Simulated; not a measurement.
# The crystal structure of Al₃GaN₄

Al₃GaN₄ (space group P4̄3m, No. 215); a = 4.370 Å. Cell and atoms were relaxed with LDA.

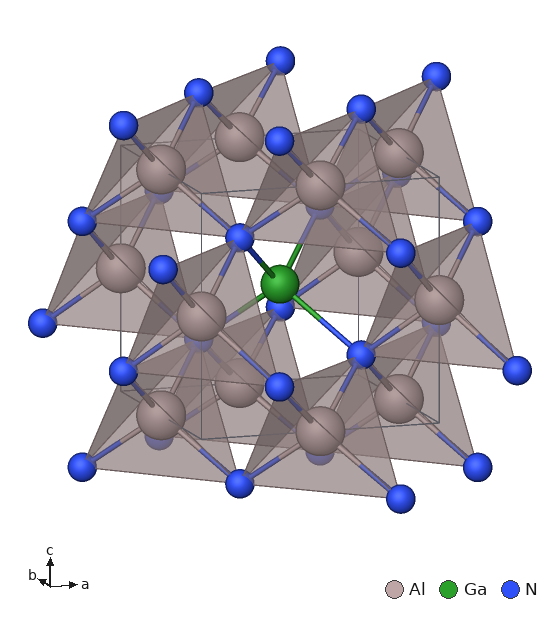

The Al atoms sit inside the shaded polyhedra. The frame is the conventional cell. Atoms beyond the cell are drawn where they complete the neighbours of those inside.

Each Al has four N neighbours, 1.88 Å away, at the corners of a tetrahedron. Each Ga has four N neighbours, 1.93 Å away, at the corners of a regular tetrahedron. The AlN₄ tetrahedra share corners with one another. No two GaN₄ tetrahedra have an atom in common. Each N is bound to three Al and one Ga. The bonds link all atoms into one three-dimensional net.

The conventional cell holds 1 formula unit in 83.5 Å³, which makes a density of 4.11 g/cm³. This arrangement was built for the calculation; it isn't taken from a measured crystal.

Cost of the run (cell relaxation, LDA, Al3GaN4, 8 atoms, k-mesh 6×6×6, cutoff 420 eV): 3.6 s of wall time on 4 threads of Arm Neoverse V1, shared host.
